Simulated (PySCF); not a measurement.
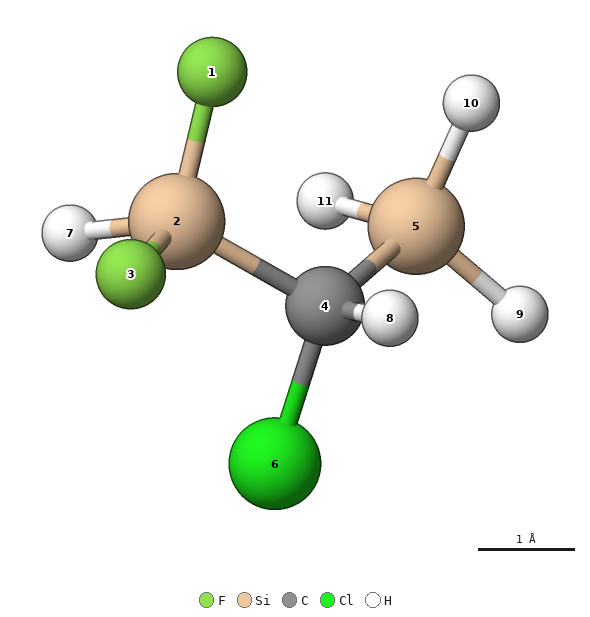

Fig. 1: The structure (ball-and-stick view, seen at a tilt; atoms are numbered from 1 in the order of the input).

CH5ClF2Si2: core-level calculation

- system: CH5ClF2Si2
- method: delta-SCF UKS SCAN, pcX-1 on the ionised atom, pcseg-1 elsewhere, spin-free X2C (PySCF 2.14.0)

Figures and captions count atoms from 1; the log counts them from 0 in places.

Input:
```
{"job": {"kind": "xps", "basis": "pcX-1"}, "charge": 0, "multiplicity": 1}
F      0.974644     0.764484    -1.032013
Si     1.455207    -0.569792    -0.256895
F      2.509459    -1.311234    -1.224663
C     -0.048156    -1.640099     0.004433
Si    -1.566791    -0.749720     0.720416
Cl     0.461022    -2.941991     1.149993
H      2.130242    -0.192620     0.999793
H     -0.326202    -2.124851    -0.946253
H     -2.601254    -1.766780     1.059435
H     -2.087781     0.208320    -0.297934
H     -1.152354    -0.011677     1.948560
```

The first line tells a small driver script what to run in PySCF; the rest is the geometry in Å.

Run as:
```bash
OMP_NUM_THREADS=1 python <driver script> task.json out
```

Log:
```
ground state, core basis on atom 0 (F), 131 functions
  cycle   1  E = -1282.44303902  |g| = 7.70e-01
  cycle   2  E = -1282.24411539  |g| = 1.40e+00
  cycle   3  E = -1282.53507855  |g| = 9.47e-02
  cycle   4  E = -1282.53695708  |g| = 4.37e-02
  cycle   5  E = -1282.53738750  |g| = 1.48e-02
  cycle   6  E = -1282.53744313  |g| = 5.64e-03
  cycle   7  E = -1282.53744638  |g| = 1.26e-03
  cycle   8  E = -1282.53744749  |g| = 2.62e-04
  E(ground) = -1282.59918629 Eh
hole in F 1s of atom 0
  cycle   1  E = -1256.18053484  |g| = 2.57e+00
  cycle   2  E = -1255.97180318  |g| = 2.14e+00
[... 111 cycles left out ...]
  cycle   1  E = -1274.63325315  |g| = 1.70e+00
  cycle   2  E = -1274.51315448  |g| = 1.30e+00
  cycle   3  E = -1275.01473322  |g| = 3.67e-01
  cycle   4  E = -1275.08345260  |g| = 1.86e-01
  cycle   5  E = -1275.09449698  |g| = 8.33e-02
  cycle   6  E = -1275.09736002  |g| = 1.53e-02
  cycle   7  E = -1275.09744222  |g| = 6.28e-03
  cycle   8  E = -1275.09746164  |g| = 1.88e-03
  cycle   9  E = -1275.09746264  |g| = 8.87e-04
  cycle  10  E = -1275.09746274  |g| = 2.98e-04
  E(ion) = -1275.15189823 Eh   <S^2> = 0.7517   hole on atom = 1.001   binding energy = 207.152 eV
  2p3/2 = 206.536 eV   2p1/2 = 208.179 eV
```

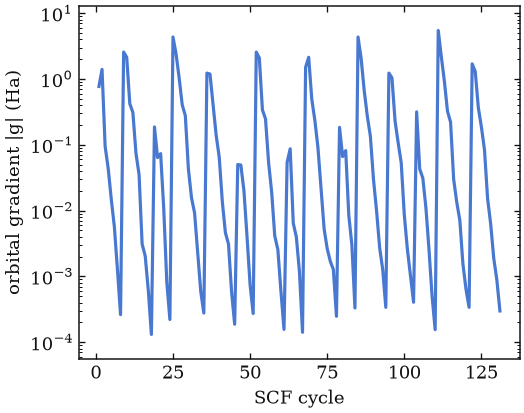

Fig. 2: Convergence of the self-consistent field: orbital gradient |g| against the SCF cycle. All cycles printed in the log are drawn one after another.

Key numbers:

| quantity | value |
| --- | --- |
| outcome | converged |
| hardware | 1 CPU thread, shared host |
| wall time | 43 s |
| peak memory | 0.58 GiB |

Hardware: one thread of AMD EPYC 7R43. The machine was shared with other jobs.
